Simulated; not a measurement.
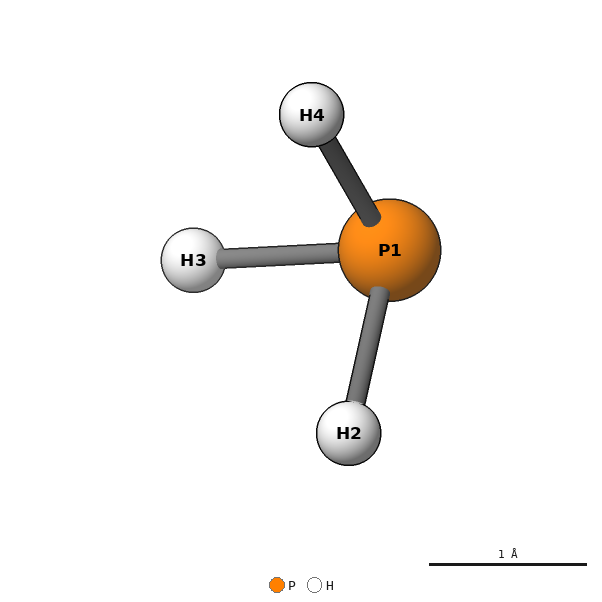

The view is orthographic, and the bar gives the scale. Computed geometry: PBE0-D4/def2-TZVP optimisation. No frequency run is at hand to confirm it as a minimum.

Write Cartesian coordinates in Å in the frame of the picture: x to the right, y up, z towards the viewer, origin at the mean of the atomic positions.

```xyz
4
PH3
P    0.50   0.09  -0.28
H    0.24  -1.08   0.49
H   -0.75   0.03  -0.94
H    0.01   0.96   0.73
```

The PBE0-D4/def2-TZVP relaxation behind this (4 atoms in its input) took 1.4 s (wall time) on 2 threads of Intel Xeon Platinum 8488C. The host was shared, and the program was a development build.
